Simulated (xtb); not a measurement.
# Frequency calculation, with input and output: C$_{3}$H$_{7}$AlBF (part 2 of 2)

The same run, continued: C$_{3}$H$_{7}$AlBF; GFN2-xTB (xtb 6.7.1). The geometry was optimised with GFN2-xTB.

Geometry of the input (Å):
```
C  -1.8501  1.2400  -0.0031
C  -1.1770  1.1505  -1.1545
Al 0.3844  -0.0586  -1.2419
C  0.8862  -1.3719  0.2047
B  1.4471  -0.6534  1.4472
F  0.6032  -0.1952  2.3689
H  -1.5567  0.6603  0.8630
H  -2.7092  1.8838  0.1413
H  -1.5264  1.7722  -1.9825
H  1.3479  -0.0243  -2.4544
H  1.6057  -2.0546  -0.2637
H  -0.0386  -1.9223  0.4243
H  2.5836  -0.4265  1.6508
```

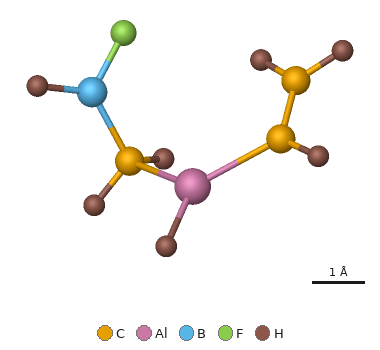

**Figure 1.** The structure (ball-and-stick view, seen at a tilt). Sticks mark near contacts.

### Output, continued
```
         #    Occupation            Energy/Eh            Energy/eV
      -------------------------------------------------------------
         1        2.0000           -0.7882550             -21.4495
       ...           ...                  ...                  ...
         4        2.0000           -0.5423435             -14.7579
         5        2.0000           -0.5269063             -14.3379
         6        2.0000           -0.5062766             -13.7765
         7        2.0000           -0.5048354             -13.7373
         8        2.0000           -0.4964603             -13.5094
         9        2.0000           -0.4795368             -13.0489
        10        2.0000           -0.4763503             -12.9622
        11        2.0000           -0.4578497             -12.4587
        12        2.0000           -0.4488757             -12.2145
        13        2.0000           -0.4182035             -11.3799
        14        2.0000           -0.4178464             -11.3702
        15        2.0000           -0.3909681             -10.6388
        16        2.0000           -0.3799834             -10.3399 (HOMO)
        17                         -0.2415857              -6.5739 (LUMO)
        18                         -0.2185138              -5.9461
        19                         -0.2096654              -5.7053
        20                         -0.1766443              -4.8067
        21                         -0.1340848              -3.6486
        22                         -0.1027961              -2.7972
        23                         -0.0786164              -2.1393
        24                         -0.0030962              -0.0843
        25                          0.1463939               3.9836
        26                          0.1672804               4.5519
        27                          0.1802396               4.9046
       ...                                ...                  ...
        36                          1.0341341              28.1402
      -------------------------------------------------------------
                  HL-Gap            0.1383977 Eh            3.7660 eV
             Fermi-level           -0.3107846 Eh           -8.4569 eV

     #   Z          covCN         q      C6AA      α(0)
     1   6 C        2.886    -0.060    29.490     8.903
     2   6 C        2.743    -0.138    31.508     9.191
     3  13 Al       2.644     0.331    94.725    19.873
     4   6 C        3.583    -0.244    26.279     7.439
     5   5 B        2.598     0.360    16.739     6.948
     6   9 F        0.722    -0.290    12.211     4.127
     7   1 H        0.925     0.063     2.162     2.299
     8   1 H        0.925     0.038     2.474     2.460
     9   1 H        0.924     0.053     2.284     2.363
    10   1 H        0.881    -0.157     8.062     4.445
    11   1 H        0.924     0.070     2.084     2.258
    12   1 H        0.924     0.073     2.049     2.239
    13   1 H        0.937    -0.100     5.570     3.690

 Mol. C6AA /au·bohr⁶  :       2078.041715
 Mol. C8AA /au·bohr⁸  :      69073.991487
 Mol. α(0) /au        :         76.233545

Wiberg/Mayer (AO) data.
largest (>0.10) Wiberg bond orders for each atom

 ---------------------------------------------------------------------------
     #   Z sym  total        # sym  WBO       # sym  WBO       # sym  WBO
 ---------------------------------------------------------------------------
     1   6 C    3.990 --     2 C    1.895     8 H    0.970     7 H    0.953
                             3 Al   0.167
     2   6 C    3.920 --     1 C    1.895     3 Al   1.006     9 H    0.923
     3  13 Al   3.363 --     2 C    1.006     4 C    0.915    10 H    0.876
                             1 C    0.167     5 B    0.121
     4   6 C    3.944 --     5 B    1.122     3 Al   0.915    11 H    0.895
                            12 H    0.889
     5   5 B    3.303 --     4 C    1.122     6 F    1.062    13 H    0.955
                             3 Al   0.121
Molecule has no symmetry elements
It seems to be the C1 point group
     6   9 F    1.139 --     5 B    1.062
     7   1 H    0.996 --     1 C    0.953
     8   1 H    0.999 --     1 C    0.970
     9   1 H    0.997 --     2 C    0.923
    10   1 H    0.975 --     3 Al   0.876
    11   1 H    0.995 --     4 C    0.895
    12   1 H    0.995 --     4 C    0.889
    13   1 H    0.990 --     5 B    0.955
 ---------------------------------------------------------------------------

Topologies differ in total number of bonds
Writing topology from bond orders to xtbtopo.mol

molecular dipole:
                 x           y           z       tot (Debye)
 q only:       -0.213      -0.241      -0.530
   full:       -0.401      -0.260      -0.407       1.596
molecular quadrupole (traceless):
                xx          xy          yy          xz          yz          zz
 q only:        1.775      -1.100       3.893       0.374      -0.165      -5.667
  q+dip:        2.213      -3.074       4.153       0.360      -1.278      -6.366
   full:        0.753       0.155       6.189       2.500       0.136      -6.943

           -------------------------------------------------
          |               Frequency Printout                |
           -------------------------------------------------
 projected vibrational frequencies (cm⁻¹)
eigval :       -0.00    -0.00    -0.00     0.00     0.00     0.00
eigval :       38.87    55.20    93.11    95.43   143.88   236.27
eigval :      312.70   361.58   492.04   504.63   523.45   612.25
eigval :      695.18   728.12   875.87   913.58   930.39   960.89
eigval :     1019.53  1039.48  1057.36  1234.94  1250.06  1390.21
eigval :     1400.72  1600.59  1769.19  2588.23  2879.62  2896.35
eigval :     2922.22  3028.00  3043.84
 reduced masses (amu)
   1: 17.02   2: 13.47   3: 15.25   4: 12.89   5: 16.60   6: 16.98   7: 12.46   8: 15.05
   9: 11.78  10:  8.79  11:  8.34  12: 14.06  13:  3.47  14:  9.34  15:  8.38  16:  5.26
  17: 10.04  18:  9.52  19: 12.09  20:  5.03  21:  5.49  22:  4.50  23:  3.90  24:  2.36
  25:  5.12  26:  1.74  27:  7.55  28:  4.70  29:  9.53  30:  2.90  31:  2.62  32: 10.71
  33:  1.99  34:  1.78  35:  1.73  36:  1.78  37:  1.81  38:  1.53  39:  2.06
 IR intensities (km·mol⁻¹)
   1:  0.05   2:  0.34   3:  0.16   4:  0.02   5:  0.01   6:  0.36   7:  2.83   8:  0.93
   9:  0.49  10:  0.16  11:  1.23  12: 12.10  13:  2.50  14:  7.72  15: 51.26  16: 40.95
  17: 75.16  18: 28.98  19:428.50  20:122.88  21: 36.78  22:197.42  23: 26.12  24: 26.49
  25: 23.80  26: 14.20  27: 79.35  28: 40.07  29:357.76  30: 26.69  31:  0.93  32:  9.02
  33:411.59  34:167.74  35: 16.53  36: 26.07  37: 59.89  38: 42.74  39: 40.50
 Raman intensities (Ä⁴*amu⁻¹)
   1:  0.00   2:  0.00   3:  0.00   4:  0.00   5:  0.00   6:  0.00   7:  0.00   8:  0.00
   9:  0.00  10:  0.00  11:  0.00  12:  0.00  13:  0.00  14:  0.00  15:  0.00  16:  0.00
  17:  0.00  18:  0.00  19:  0.00  20:  0.00  21:  0.00  22:  0.00  23:  0.00  24:  0.00
  25:  0.00  26:  0.00  27:  0.00  28:  0.00  29:  0.00  30:  0.00  31:  0.00  32:  0.00
  33:  0.00  34:  0.00  35:  0.00  36:  0.00  37:  0.00  38:  0.00  39:  0.00
 output can be read by thermo (or use thermo option).
 writing <g98.out> molden fake output.
 recommended (thermochemical) frequency scaling factor: 1.0
           -------------------------------------------------
          |             Thermodynamic Functions             |
           -------------------------------------------------

c1  symmetry found (for desy threshold:  0.10E+00) used in thermo

          ...................................................
          :                      SETUP                      :
          :.................................................:
          :  # frequencies                          33      :
          :  # imaginary freq.                       0      :
          :  linear?                             false      :
          :  only rotor calc.                    false      :
          :  symmetry                               c1      :
          :  rotational number                       1      :
          :  scaling factor                  1.0000000      :
          :  rotor cutoff                   50.0000000 cm⁻¹ :
          :  imag. cutoff                  -20.0000000 cm⁻¹ :
          :.................................................:

    mode    ω/cm⁻¹     T·S(HO)/kcal·mol⁻¹    T·S(FR)/kcal·mol⁻¹   T·S(vib)
   ------------------------------------------------------------------------
       1     38.87    -1.58486 ( 26.76%)    -1.13063 ( 73.24%)    -1.25219
       2     55.20    -1.37800 ( 59.77%)    -1.02691 ( 40.23%)    -1.23674
       3     93.11    -1.07147 ( 92.32%)    -0.87217 (  7.68%)    -1.05617
       4     95.43    -1.05711 ( 92.99%)    -0.86487 (  7.01%)    -1.04363
       5    143.88    -0.82041 ( 98.56%)    -0.74331 (  1.44%)    -0.81930
       6    236.27    -0.54584 ( 99.80%)    -0.59642 (  0.20%)    -0.54595
   ------------------------------------------------------------------------

   temp. (K)  partition function   enthalpy   heat capacity  entropy
                                   cal/mol     cal/K/mol   cal/K/mol   J/K/mol
 298.15  VIB  0.137E+04             4053.694     23.375     26.254
         ROT  0.292E+06              888.752      2.981     27.990
         INT  0.399E+09             4942.447     26.356     54.244
         TR   0.966E+27             1481.254      4.968     39.696
         TOT                        6423.7007    31.3240    93.9404   393.0466

       T/K    H(0)-H(T)+PV         H(T)/Eh          T*S/Eh         G(T)/Eh
   ------------------------------------------------------------------------
    298.15    0.102368E-01    0.961095E-01    0.446341E-01    0.514754E-01
   ------------------------------------------------------------------------

         :::::::::::::::::::::::::::::::::::::::::::::::::::::
         ::                  THERMODYNAMIC                  ::
         :::::::::::::::::::::::::::::::::::::::::::::::::::::
         :: total free energy         -16.954317712632 Eh   ::
         ::.................................................::
         :: total energy              -17.005793080972 Eh   ::
         :: zero point energy           0.085872665976 Eh   ::
         :: G(RRHO) w/o ZPVE           -0.034397297636 Eh   ::
         :: G(RRHO) contrib.            0.051475368340 Eh   ::
         :::::::::::::::::::::::::::::::::::::::::::::::::::::

           -------------------------------------------------
          | TOTAL ENERGY              -17.005793080972 Eh   |
          | TOTAL ENTHALPY            -16.909683596341 Eh   |
          | TOTAL FREE ENERGY         -16.954317712632 Eh   |
          | GRADIENT NORM               0.000030041925 Eh/α |
          | HOMO-LUMO GAP               3.765993382192 eV   |
           -------------------------------------------------

------------------------------------------------------------------------
------------------------------------------------------------------------
 total:
 *  cpu-time:     0 d,  0 h,  0 min,  1.274 sec
 * ratio c/w:     1.000 speedup
 SCF:
 *  cpu-time:     0 d,  0 h,  0 min,  0.021 sec
 * ratio c/w:     1.000 speedup
 analytical hessian:
 *  cpu-time:     0 d,  0 h,  0 min,  1.227 sec
 * ratio c/w:     1.000 speedup
```

### File vibspectrum
```
$vibrational spectrum
#  mode     symmetry     wave number   IR intensity    selection rules
#                         cm**(-1)      (km*mol⁻¹)        IR
     1                      -0.00         0.00000          -
     2                      -0.00         0.00000          -
     3                      -0.00         0.00000          -
     4                       0.00         0.00000          -
     5                       0.00         0.00000          -
     6                       0.00         0.00000          -
     7        a             38.87         2.82900         YES
     8        a             55.20         0.93063         YES
     9        a             93.11         0.49343         YES
    10        a             95.43         0.16380         YES
    11        a            143.88         1.22779         YES
    12        a            236.27        12.09920         YES
    13        a            312.70         2.49768         YES
    14        a            361.58         7.71557         YES
    15        a            492.04        51.26113         YES
    16        a            504.63        40.95380         YES
    17        a            523.45        75.15703         YES
    18        a            612.25        28.97692         YES
    19        a            695.18       428.49610         YES
    20        a            728.12       122.87631         YES
    21        a            875.87        36.77567         YES
    22        a            913.58       197.42403         YES
    23        a            930.39        26.11810         YES
    24        a            960.89        26.48806         YES
    25        a           1019.53        23.79776         YES
    26        a           1039.48        14.19791         YES
    27        a           1057.36        79.35397         YES
    28        a           1234.94        40.07205         YES
    29        a           1250.06       357.75515         YES
    30        a           1390.21        26.68937         YES
    31        a           1400.72         0.93144         YES
    32        a           1600.59         9.01589         YES
    33        a           1769.19       411.58691         YES
    34        a           2588.23       167.73703         YES
    35        a           2879.62        16.52914         YES
    36        a           2896.35        26.07136         YES
    37        a           2922.22        59.88718         YES
    38        a           3028.00        42.73904         YES
    39        a           3043.84        40.50239         YES
$end
```

### Key numbers

- outcome: converged
- electrons treated: 32
- total energy: −17.005793 hartree
- dispersion energy: −0.006954 hartree
- basis functions: 37
- HOMO: −10.34 eV
- LUMO: −6.57 eV
- zero-point energy: 0.085873 hartree
- dipole moment: 1.60 D
- wavenumbers, lowest and highest: 39 and 3044 cm⁻¹
- hardware: 1 thread of Intel Xeon @ 2.50GHz (Skylake/Cascade Lake), 189 GiB of memory available, shared host
- wall time: 1.4 s
- peak memory: 0.07 GiB

### Remarks

Settings noted for this run: method = gfn2-xtb; task = frequencies; x = {"hess_step": 0.01}; geo = {"prev": "A"}.
